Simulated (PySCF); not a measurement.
# CH5OPSi: NMR shielding calculation

- system: CH5OPSi, SMILES O=C[SiH2]P
- method: GIAO BP86/pcSseg-1 NMR shielding, non-relativistic, gas phase (PySCF 2.14.0)

The geometry comes from this level: PBE0-D3(BJ)/def2-SVP. Figures and captions count atoms from 1; the log counts them from 0 in places.

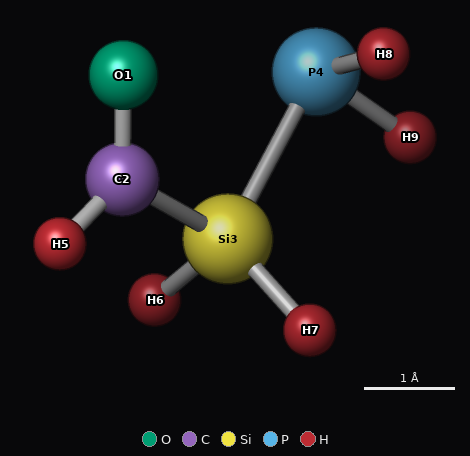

**Figure 1.** The structure (ball-and-stick view, seen at a tilt; atoms are numbered from 1 in the order of the input).

Input:
```
{"job": {"kind": "nmr", "xc": "BP86", "basis": "pcSseg-1", "pop": false}, "charge": 0, "multiplicity": 1}
O     -1.004703     1.910705    -0.411344
C     -1.419209     0.794955    -0.219552
Si    -0.202115    -0.681480     0.076655
P      1.836448     0.218403    -0.274251
H     -2.529208     0.602648    -0.201426
H     -0.492132    -1.763769    -0.913969
H     -0.455292    -1.229098     1.447252
H      1.759521     1.011143     0.911534
H      2.520251    -0.857513     0.375607
```

The first line tells a small driver script what to run in PySCF; the rest is the geometry in Å.

Machine: 1 CPU thread, shared host.

Launch command:
```bash
OMP_NUM_THREADS=1 python <driver script> task.json out
```

The program's output:
```
coarse grid: 8520 points
cycle   1  E = -747.0301081435  dE =  2.402e-01  |g| = 7.649e-01  |ddm| = 2.670e+00
cycle   2  E = -745.8518923066  dE =  1.178e+00  |g| = 2.366e+00  |ddm| = 3.838e+00
cycle   3  E = -747.1415051998  dE = -1.290e+00  |g| = 1.134e-01  |ddm| = 3.508e+00
cycle   4  E = -747.1439903103  dE = -2.485e-03  |g| = 7.916e-02  |ddm| = 2.442e-01
cycle   5  E = -747.1455465344  dE = -1.556e-03  |g| = 2.081e-02  |ddm| = 1.027e-01
cycle   6  E = -747.1456844442  dE = -1.379e-04  |g| = 4.781e-03  |ddm| = 3.757e-02
cycle   7  E = -747.1456910261  dE = -6.582e-06  |g| = 1.362e-03  |ddm| = 8.075e-03
final grid: 73128 points
cycle   8  E = -747.1932382888  dE = -1.457e-06  |g| = 8.774e-03  |ddm| = 1.702e-02
cycle   9  E = -747.1931272925  dE =  1.110e-04  |g| = 2.536e-02  |ddm| = 2.327e-02
cycle  10  E = -747.1932514126  dE = -1.241e-04  |g| = 1.881e-03  |ddm| = 1.770e-02
cycle  11  E = -747.1932521597  dE = -7.471e-07  |g| = 4.617e-04  |ddm| = 2.041e-03
cycle  12  E = -747.1932522318  dE = -7.211e-08  |g| = 5.496e-05  |ddm| = 8.006e-04
cycle  13  E = -747.1932522329  dE = -1.037e-09  |g| = 1.284e-05  |ddm| = 1.058e-04
cycle  14  E = -747.1932522329  dE = -5.866e-11  |g| = 3.200e-06  |ddm| = 2.455e-05
```

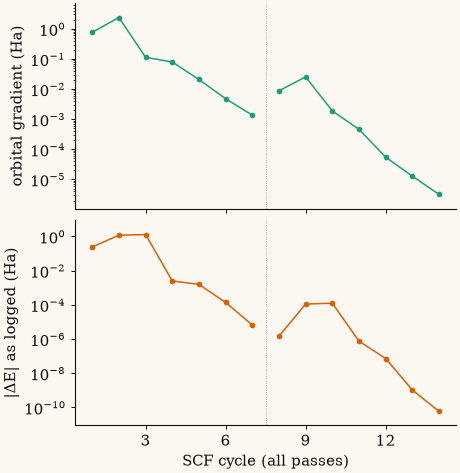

**Figure 2.** Convergence of the self-consistent field: orbital gradient and size of the energy change against the SCF cycle. The dotted line marks the change from a coarse to the final integration grid. The first 7 cycles use a coarse grid, the final grid takes over at cycle 8, and the field converges after 14 cycles in all.

```
converged SCF energy = -747.1932522329

GIAO shielding tensors (ppm)
atom      isotropic    diamagn.    paramagn.     s11        s22        s33       span
  0 O     -573.051     400.385    -973.436  -1577.823   -529.342    388.011   1965.834
  1 C      -57.827     252.601    -310.428   -176.425    -82.200     85.143    261.568
  2 Si     386.238     881.633    -495.394    329.394    372.865    456.456    127.063
  3 P      600.316     966.890    -366.574    542.811    570.390    687.747    144.936
  4 H       18.973      27.090      -8.117     13.612     19.365     23.944     10.332
  5 H       26.586      28.919      -2.333     23.675     24.915     31.169      7.493
  6 H       26.251      29.205      -2.955     22.850     24.719     31.183      8.333
  7 H       29.694      29.356       0.339     25.115     26.442     37.527     12.412
  8 H       29.953      28.674       1.279     25.497     26.728     37.635     12.138
```

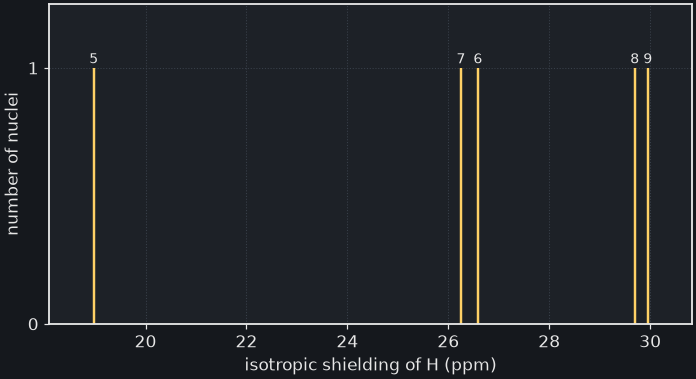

**Figure 3.** Isotropic shieldings of the hydrogen nuclei in this fixed geometry, labelled by atom number; shielding grows to the right, so chemical shift grows to the left. The least shielded is H5 (19.0 ppm), the most shielded H9 (30.0 ppm).

Key numbers:

- outcome: converged
- total energy: −747.193252 hartree
- HOMO: −5.85 eV
- LUMO: −2.88 eV
- dipole moment: 2.42 D
- isotropic shielding, O: −573.1 ppm
- isotropic shielding, C: −57.8 ppm
- isotropic shielding, Si: 386.2 ppm
- isotropic shielding, P: 600.3 ppm
- isotropic shielding, H: 19.0 to 30.0 ppm
- wall time: 8.1 s
- peak memory: 0.45 GiB

Hardware: one thread of AMD EPYC 7B13. The machine was shared with other jobs.
